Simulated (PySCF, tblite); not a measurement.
# C₄H₁₅AsOSi₂: geometry, infrared bands and NMR shifts

Aim: predict the infrared bands and NMR shifts of C₄H₁₅AsOSi₂ (`CC(C)[As](C)[SiH2][SiH2]O`).

The runs use tblite 0.8.0 and PySCF 2.14.0, with density-fitted response routines of our own; the level of theory stands in each step. All values are computed, except where a source is named. Atoms are numbered from 0 throughout.

## Step 1: The starting structure

23 atoms, charge 0, multiplicity 1; geometry from: force field or distance geometry start.

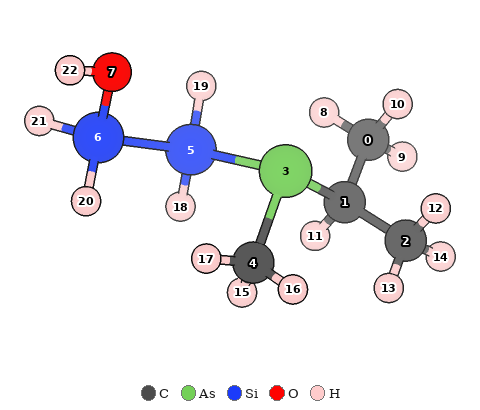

As it starts; carbon dark grey, arsenic green, silicon blue, oxygen red, hydrogen pink, atoms numbered.

## Step 2: Geometry optimisation with GFN2-xTB

What the job is given:

```
{"job": {"kind": "relax", "xc": "GFN2-xTB", "basis": "xTB"}, "charge": 0, "multiplicity": 1}
C     -2.111700    -1.057000     1.306100
C     -1.749800    -0.079200     0.175600
C     -2.803700     1.000000     0.055400
As     0.022900     0.749800     0.565700
C      0.236500     1.545800    -1.210200
Si     1.247700    -1.147400    -0.018800
Si     3.402200    -0.587300    -0.255200
O      3.977600     0.108500     1.214800
H     -1.369000    -1.874700     1.377100
H     -3.115700    -1.513800     1.108000
H     -2.163500    -0.525300     2.280600
H     -1.693000    -0.650000    -0.769600
H     -2.860400     1.623200     0.984200
H     -2.583700     1.660600    -0.814600
H     -3.813000     0.553700    -0.119600
H     -0.091900     0.841700    -1.995600
H     -0.364500     2.479000    -1.278100
H      1.302500     1.802000    -1.378200
H      0.746100    -1.690700    -1.277600
H      1.139900    -2.160200     1.046700
H      3.534600     0.390100    -1.340100
H      4.185100    -1.791200    -0.563600
H      4.920200     0.349100     1.034900
```

Started as:

```bash
OMP_NUM_THREADS=1 python probes_run.py task.json out
```

One launch serves the whole session: the jobs run in the order shown.

Log:

```text
step      E/eV     max force
  0    -710.88313    2.635
  1    -711.08454    1.466
  2    -711.15271    0.973
  3    -711.17460    0.660
  4    -711.21803    0.368
  5    -711.23053    0.352
  6    -711.25439    0.365
  7    -711.26476    0.307
  8    -711.27644    0.284
  9    -711.28592    0.268
 10    -711.29406    0.197
 11    -711.29947    0.161
 12    -711.30325    0.163
 13    -711.30594    0.151
 14    -711.30839    0.133
 15    -711.31101    0.146
 16    -711.31383    0.171
 17    -711.31664    0.153
 18    -711.31923    0.178
 19    -711.32157    0.153
 20    -711.32348    0.112
 21    -711.32469    0.086
 22    -711.32546    0.084
 23    -711.32621    0.109
 24    -711.32716    0.101
 25    -711.32811    0.087
 26    -711.32873    0.054
 27    -711.32905    0.041
 28    -711.32931    0.046
 29    -711.32963    0.061
 30    -711.33002    0.069
 31    -711.33041    0.052
 32    -711.33078    0.057
 33    -711.33117    0.061
 34    -711.33160    0.065
 35    -711.33196    0.052
 36    -711.33218    0.033
 37    -711.33232    0.029
 38    -711.33245    0.045
 39    -711.33261    0.048
 40    -711.33280    0.038
 41    -711.33296    0.026
 42    -711.33309    0.027
 43    -711.33321    0.037
 44    -711.33335    0.039
 45    -711.33354    0.039
 46    -711.33379    0.040
 47    -711.33408    0.048
 48    -711.33439    0.045
 49    -711.33470    0.056
 50    -711.33501    0.060
 51    -711.33535    0.045
 52    -711.33576    0.053
 53    -711.33624    0.046
 54    -711.33678    0.057
 55    -711.33733    0.067
 56    -711.33793    0.075
 57    -711.33857    0.083
 58    -711.33918    0.057
 59    -711.33968    0.043
 60    -711.34016    0.052
 61    -711.34078    0.082
 62    -711.34176    0.117
 63    -711.34282    0.115
 64    -711.34497    0.098
 65    -711.34797    0.097
 66    -711.35079    0.110
 67    -711.35315    0.141
 68    -711.35451    0.173
 69    -711.35672    0.203
 70    -711.35902    0.098
 71    -711.36131    0.094
 72    -711.36400    0.138
 73    -711.36709    0.132
 74    -711.36890    0.123
 75    -711.37086    0.087
 76    -711.37336    0.109
 77    -711.37797    0.164
 78    -711.38357    0.182
 79    -711.38710    0.135
 80    -711.38976    0.108
 81    -711.39183    0.116
 82    -711.39343    0.071
 83    -711.39484    0.057
 84    -711.39547    0.053
 85    -711.39620    0.053
 86    -711.39667    0.047
 87    -711.39721    0.049
 88    -711.39769    0.046
 89    -711.39812    0.063
 90    -711.39853    0.051
 91    -711.39896    0.049
 92    -711.39941    0.054
 93    -711.39986    0.052
 94    -711.40032    0.051
 95    -711.40084    0.051
 96    -711.40133    0.051
 97    -711.40172    0.039
 98    -711.40199    0.035
 99    -711.40225    0.035
100    -711.40254    0.037
101    -711.40284    0.034
102    -711.40311    0.040
103    -711.40334    0.031
104    -711.40356    0.034
105    -711.40378    0.035
106    -711.40399    0.029
107    -711.40421    0.035
108    -711.40445    0.046
109    -711.40473    0.057
110    -711.40500    0.054
111    -711.40521    0.034
112    -711.40534    0.020
113    -711.40543    0.028
114    -711.40551    0.035
115    -711.40558    0.032
116    -711.40568    0.023
117    -711.40581    0.027
118    -711.40599    0.040
119    -711.40625    0.051
120    -711.40659    0.049
121    -711.40693    0.036
122    -711.40720    0.034
123    -711.40739    0.039
124    -711.40755    0.040
125    -711.40769    0.029
126    -711.40789    0.028
127    -711.40806    0.028
128    -711.40824    0.034
129    -711.40838    0.028
130    -711.40851    0.024
131    -711.40865    0.028
132    -711.40885    0.037
133    -711.40912    0.036
134    -711.40948    0.038
135    -711.40990    0.039
136    -711.41039    0.034
137    -711.41095    0.043
138    -711.41147    0.044
139    -711.41188    0.039
140    -711.41217    0.034
141    -711.41236    0.034
142    -711.41252    0.034
143    -711.41272    0.035
144    -711.41301    0.035
145    -711.41330    0.039
146    -711.41353    0.044
147    -711.41383    0.042
148    -711.41409    0.033
149    -711.41430    0.026
150    -711.41444    0.024
151    -711.41455    0.022
152    -711.41463    0.024
153    -711.41469    0.020
154    -711.41472    0.013
155    -711.41474    0.010
```

Along the way: (not every step is listed)

```
step  energy from step 0 (eV)  largest force (eV/Å)
   0                   0.0000                2.6352
   1                  -0.2014                1.4662
   2                  -0.2696                0.9735
   3                  -0.2915                0.6601
   4                  -0.3349                0.3683
   5                  -0.3474                0.3520
   6                  -0.3713                0.3654
   7                  -0.3816                0.3073
   8                  -0.3933                0.2837
  22                  -0.4423                0.0836
  36                  -0.4490                0.0330
  50                  -0.4519                0.0604
  64                  -0.4618                0.0983
  78                  -0.5004                0.1815
  92                  -0.5163                0.0542
 106                  -0.5209                0.0287
 120                  -0.5235                0.0493
 134                  -0.5263                0.0381
 148                  -0.5310                0.0328
 150                  -0.5313                0.0239
 151                  -0.5314                0.0217
 152                  -0.5315                0.0238
 153                  -0.5316                0.0199
 154                  -0.5316                0.0132
 155                  -0.5316                0.0095
```

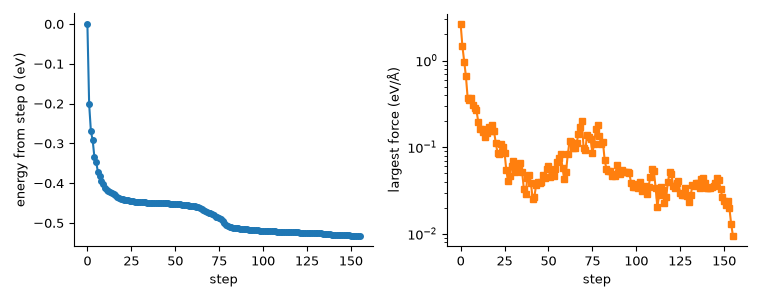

Energy and largest force along the relaxation.

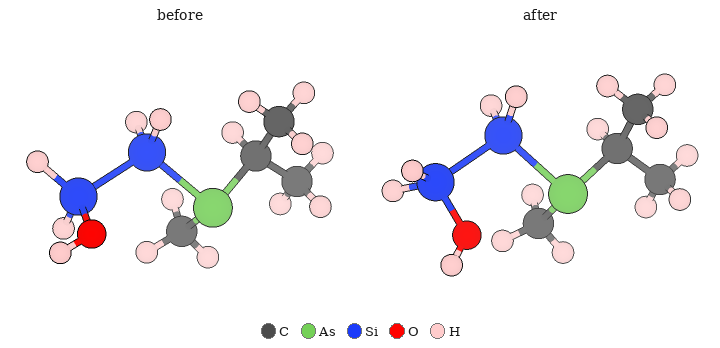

Before and after, at one scale.

Distances of close pairs at the start and the end, largest changes first:

```
   bond  before (Å)  after (Å)  change (Å)
 Si6–O7       1.725      1.642      -0.083
Si5–Si6       2.239      2.304      +0.066
 O7–H22       0.989      0.954      -0.035
  C0–H9       1.121      1.091      -0.030
 C2–H12       1.120      1.091      -0.029
 C2–H14       1.117      1.091      -0.027
 C2–H13       1.114      1.090      -0.024
Si5–H18       1.460      1.481      +0.021
```

The end geometry stands in the next job.

## Step 3: Vibrational analysis with GFN2-xTB

What the job is given:

```
{"job": {"kind": "ir", "xc": "GFN2-xTB", "basis": "xTB"}, "charge": 0, "multiplicity": 1}
C     -2.146356    -1.141315     1.193185
C     -1.755693    -0.052900     0.201988
C     -2.717339     1.124163     0.307435
As     0.125448     0.567770     0.541460
C      0.362560     1.516496    -1.177301
Si     1.239409    -1.368208    -0.151143
Si     3.465425    -0.777886    -0.233283
O      3.249919     0.710034     0.427603
H     -1.487049    -2.004808     1.100537
H     -3.171119    -1.473887     1.022379
H     -2.077278    -0.764010     2.214643
H     -1.813885    -0.464543    -0.813893
H     -2.671050     1.559309     1.306775
H     -2.463639     1.899567    -0.415991
H     -3.744722     0.808965     0.120072
H     -0.059258     0.947367    -2.006335
H     -0.124273     2.492140    -1.145662
H      1.422553     1.679491    -1.364154
H      0.771438    -1.906746    -1.449154
H      1.043067    -2.501704     0.776049
H      4.126915    -0.602657    -1.536694
H      4.437500    -1.509993     0.589428
H      3.982675     1.290339     0.620009
```

Log:

```text
mode    cm-1     km/mol
  1      36.9      0.37
  2      43.2      0.04
  3      55.9      0.09
  4      73.6      0.02
  5     112.2      0.10
  6     157.9      1.68
  7     165.1      0.17
  8     181.6      1.19
  9     212.8      0.90
 10     216.9      0.36
 11     229.6      0.53
 12     260.5      1.61
 13     276.2      1.55
 14     321.6      0.25
 15     355.5      6.32
 16     388.0     77.24
 17     409.7      4.47
 18     428.2     40.57
 19     471.5     10.21
 20     539.2     26.62
 21     546.0     21.63
 22     566.0     38.07
 23     605.7    155.30
 24     613.1    536.08
 25     704.0    300.06
 26     803.4     56.87
 27     809.1    194.64
 28     819.9     22.17
 29     832.1    139.92
 30     850.5    119.71
 31     857.7    252.47
 32     930.6      3.71
 33     937.1      2.71
 34     986.1      0.57
 35    1032.3      1.22
 36    1131.7      0.35
 37    1166.0      8.88
 38    1240.4     20.75
 39    1307.9      1.57
 40    1311.0      0.80
 41    1404.9      3.61
 42    1417.0      1.76
 43    1462.2      0.43
 44    1476.8      3.63
 45    1488.7      0.16
 46    1498.4      2.31
 47    1499.3      1.76
 48    1507.3      2.66
 49    2082.1    303.96
 50    2112.4    216.64
 51    2151.8    618.43
 52    2194.8    249.18
 53    2871.5     57.72
 54    2962.4     34.59
 55    2970.2     34.97
 56    2981.1      1.37
 57    2983.6     49.33
 58    2985.4     67.81
 59    2991.6    110.57
 60    2998.7     21.24
 61    3000.7     33.72
 62    3001.5     42.82
 63    3642.5      3.17
```

The strongest bands and the atoms that carry them (share of the mass-weighted mode):

```
cm⁻¹  km/mol                         atoms
 613   536.1  H19 51 %, H18 17 %, H20 13 %
 704   300.1  H20 35 %, H21 31 %, H22 13 %
 809   194.6            H18 28 %, H19 27 %
 858   252.5            H22 62 %, H20 11 %
2082   304.0                      H18 94 %
2112   216.6                      H19 92 %
2152   618.4            H20 74 %, H21 17 %
2195   249.2            H21 78 %, H20 19 %
```

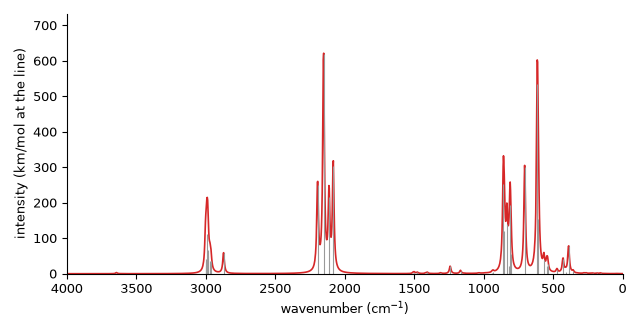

The infrared spectrum from these modes, unscaled. Lines are broadened to a width of 14 cm⁻¹ (Lorentzian).

## Step 4: Nuclear shieldings: PBE0/pcSseg-1

The job, as its differences from that of step 3:

```diff
@@ -1,2 +1,2 @@
-{"job": {"kind": "ir", "xc": "GFN2-xTB", "basis": "xTB"}, "charge": 0, "multiplicity": 1}
+{"job": {"kind": "nmr", "xc": "PBE0", "basis": "pcSseg-1"}, "charge": 0, "multiplicity": 1}
 C     -2.146356    -1.141315     1.193185
```

Level: GIAO PBE0/pcSseg-1 NMR shielding, non-relativistic, gas phase.

Log:

```text
coarse grid: 83136 points
cycle   1  E = -3050.3551953497  dE = -3.435e-01  |g| = 1.045e+00  |ddm| = 4.309e+00
cycle   2  E = -3050.1899452764  dE =  1.653e-01  |g| = 1.310e+00  |ddm| = 1.800e+00
cycle   3  E = -3050.4893315479  dE = -2.994e-01  |g| = 2.286e-01  |ddm| = 1.358e+00
cycle   4  E = -3050.4976778674  dE = -8.346e-03  |g| = 6.069e-02  |ddm| = 1.801e-01
cycle   5  E = -3050.4981728206  dE = -4.950e-04  |g| = 1.553e-02  |ddm| = 6.228e-02
cycle   6  E = -3050.4982308343  dE = -5.801e-05  |g| = 4.822e-03  |ddm| = 2.306e-02
cycle   7  E = -3050.4982368664  dE = -6.032e-06  |g| = 1.113e-03  |ddm| = 5.617e-03
final grid: 173552 points
cycle   8  E = -3050.4982319997  dE =  5.094e-08  |g| = 1.428e-03  |ddm| = 4.075e-03
cycle   9  E = -3050.4982315053  dE =  4.944e-07  |g| = 1.990e-03  |ddm| = 3.210e-03
cycle  10  E = -3050.4982325160  dE = -1.011e-06  |g| = 1.602e-04  |ddm| = 1.912e-03
cycle  11  E = -3050.4982325227  dE = -6.701e-09  |g| = 2.577e-05  |ddm| = 1.822e-04
cycle  12  E = -3050.4982325228  dE = -1.141e-10  |g| = 5.721e-06  |ddm| = 2.486e-05
converged SCF energy = -3050.4982325228

GIAO shielding tensors (ppm)
atom      isotropic    diamagn.    paramagn.     s11        s22        s33       span
  0 C      162.005     248.301     -86.296    145.578    154.520    185.916     40.338
  1 C      150.244     247.785     -97.541    134.422    149.630    166.681     32.259
  2 C      162.671     247.352     -84.681    146.619    155.085    186.310     39.691
  3 As    1555.257    2878.036   -1322.780   1416.981   1477.013   1771.777    354.796
  4 C      176.773     251.056     -74.284    160.667    178.079    191.571     30.904
  5 Si     425.792     882.954    -457.162    369.013    411.667    496.695    127.683
  6 Si     369.917     879.051    -509.134    302.583    348.505    458.664    156.081
  7 O      332.020     394.067     -62.047    264.783    337.049    394.228    129.446
  8 H       30.151      31.741      -1.590     23.359     31.089     36.004     12.645
  9 H       30.382      29.753       0.629     25.780     27.051     38.314     12.534
 10 H       30.651      31.402      -0.751     26.791     28.742     36.420      9.629
 11 H       29.822      34.267      -4.445     26.047     29.170     34.249      8.202
 12 H       30.716      30.868      -0.152     26.689     28.897     36.564      9.875
 13 H       30.214      31.130      -0.917     23.877     30.315     36.448     12.571
 14 H       30.349      29.174       1.175     25.649     27.020     38.379     12.730
 15 H       30.669      32.618      -1.949     26.144     27.964     37.898     11.753
 16 H       30.274      31.325      -1.051     24.534     27.513     38.775     14.241
 17 H       30.328      31.525      -1.197     23.479     29.322     38.183     14.703
 18 H       27.980      30.809      -2.829     24.352     25.863     33.724      9.372
 19 H       27.578      30.487      -2.910     23.306     25.930     33.497     10.191
 20 H       26.105      27.960      -1.856     22.842     23.938     31.534      8.692
 21 H       26.071      27.407      -1.336     22.523     24.038     31.652      9.129
 22 H       31.458      30.792       0.665     21.721     25.663     46.989     25.268
```

Run time: 2.1 min. Hardware: 1 thread of Arm Neoverse N1, shared host; peak memory 1.1 GiB.

The references, computed at this level on geometries of the same kind, shield at (ppm): 1H TMS 31.72, 13C TMS 186.9, 29Si TMS 349.2, 17O H2O 336.1, 75As AsH3 1989. Their shielding less the atom's gives the shift. The references are single molecules in the gas phase, so shifts against H2O, NH3, PH3, H3PO4 or CFCl3 are not on the usual liquid scales and can be off by tens of ppm. Shifts against hydride references such as AlH4− lie on their own scale. Atoms listed in one row are averaged.

```
                     atoms                               environment  σ (ppm)  δ (ppm)
                        C1                       sp3 CH bonded to As    150.2     36.7
                    C0, C2                             methyl carbon    162.3     24.6
                        C4                methyl carbon bonded to As    176.8     10.2
                  H20, H21     hydrogen on a silicon bonded to O, Si    26.09     5.63
                  H18, H19    hydrogen on a silicon bonded to As, Si    27.78     3.94
                       H11        hydrogen on an sp3 CH bonded to As    29.82     1.89
H8, H9, H10, H12, H13, H14               hydrogen on a methyl carbon    30.41     1.31
             H15, H16, H17  hydrogen on a methyl carbon bonded to As    30.42     1.29
                       H22        hydrogen on an oxygen bonded to Si    31.46     0.26
                       As3                 arsenic bonded to 2 C, Si     1555      433
                       Si6              silicon bonded to O, Si, 2 H    369.9    -20.8
                       Si5             silicon bonded to As, Si, 2 H    425.8    -76.6
                        O7                    oxygen bonded to Si, H    332.0      4.1
```

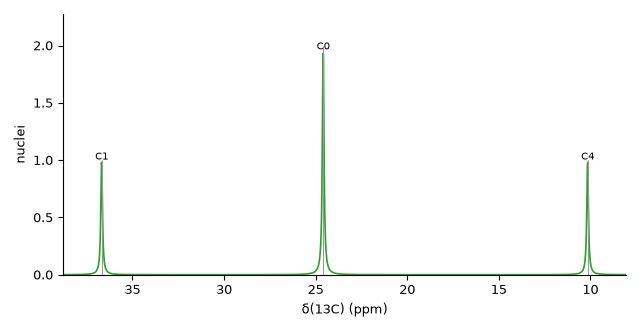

13C lines at the computed shifts, without couplings. Lines are broadened to a width of 0.11 ppm (Lorentzian).

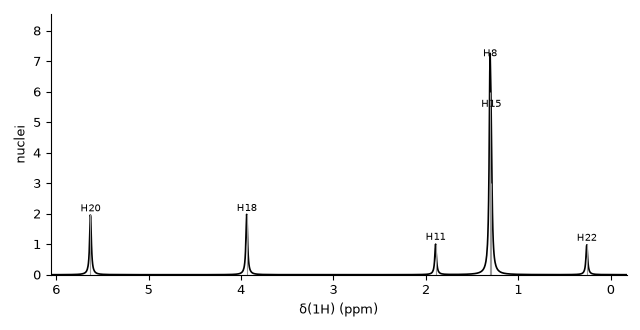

1H lines at the computed shifts, without couplings. Lines are broadened to a width of 0.02 ppm (Lorentzian).

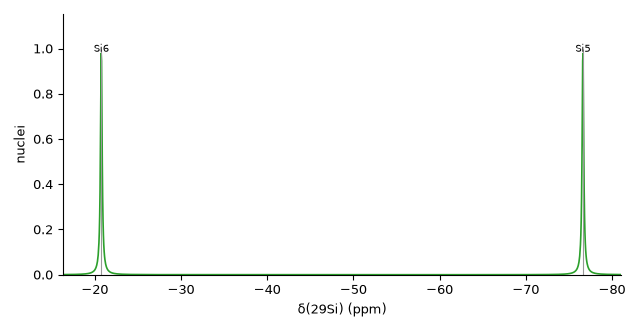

29Si lines at the computed shifts, without couplings. Lines are broadened to a width of 0.22 ppm (Lorentzian).

The run also stored atomic charges by several schemes (e):

```
 atoms  Mulliken    IAO  Hirshfeld  ESP fit
C0, C2     -0.21  -0.41      -0.12    -0.54
    C1     -0.50  -0.25      -0.07     0.47
   As3     -0.07   0.28       0.14    -0.26
    C4     -0.42  -0.60      -0.17    -0.28
   Si5      0.14   0.19       0.16     0.26
   Si6      0.61   0.73       0.30     0.45
    O7     -0.58  -0.80      -0.30    -0.63
```

ESP fit charges:

C0 -0.57; C1 0.47; C2 -0.51; As3 -0.26; C4 -0.28; Si5 0.26; Si6 0.45; O7 -0.63; H8 0.14; H9 0.13; H10 0.15; H11 -0.02; H12 0.14; H13 0.13; H14 0.12; H15 0.06; H16 0.12; H17 0.11; H18 -0.11; H19 -0.09; H20 -0.12; H21 -0.12; H22 0.43

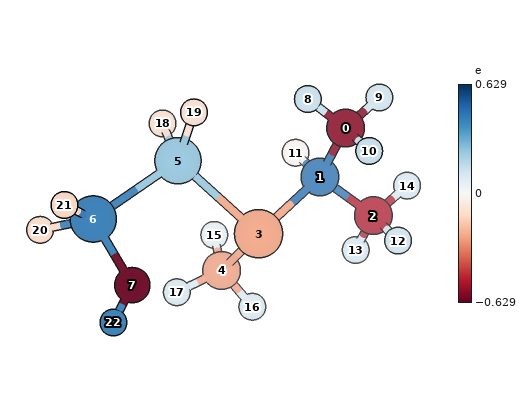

ESP fit charges, as colours on the atoms.

Mayer bond orders: C0–C1 1.01, C1–C2 1.01, C1–As3 0.95, As3–C4 1.02, As3–Si5 0.91, Si5–Si6 0.90, Si6–O7 0.96.

## Step 5: Outcome

```
                                                               quantity                                   value
                              strongest single infrared mode (GFN2-xTB)                   2152 cm⁻¹, 618 km/mol
                                           zero-point energy (GFN2-xTB)                          109.6 kcal/mol
13C shifts against TMS (PBE0/pcSseg-1, means over atoms taken as alike)                    36.7, 24.6, 10.2 ppm
 1H shifts against TMS (PBE0/pcSseg-1, means over atoms taken as alike)  5.63, 3.94, 1.89, 1.31, 1.29, 0.26 ppm
                               75As shifts against AsH3 (PBE0/pcSseg-1)                                 433 ppm
                                29Si shifts against TMS (PBE0/pcSseg-1)                        -20.8, -76.6 ppm
                                 17O shifts against H2O (PBE0/pcSseg-1)                                 4.1 ppm
```

**Reading.** Over 155 steps the energy fell by 0.532 eV; of the close pairs, Si6–O7 changed most, 1.725 to 1.642 Å. No mode is imaginary among the 63: a minimum at this level. The strongest single mode, at 2152 cm⁻¹, moves mainly H20. Unscaled tight-binding wavenumbers are off by several per cent, some by more. Its intensities can rank the bands wrongly. At PBE0/pcSseg-1: The largest span, 355 ppm, is at As3, where the paramagnetic term is -1323 ppm. Spin-orbit coupling is left out, which matters for shieldings and couplings at and beside the heavy atoms.
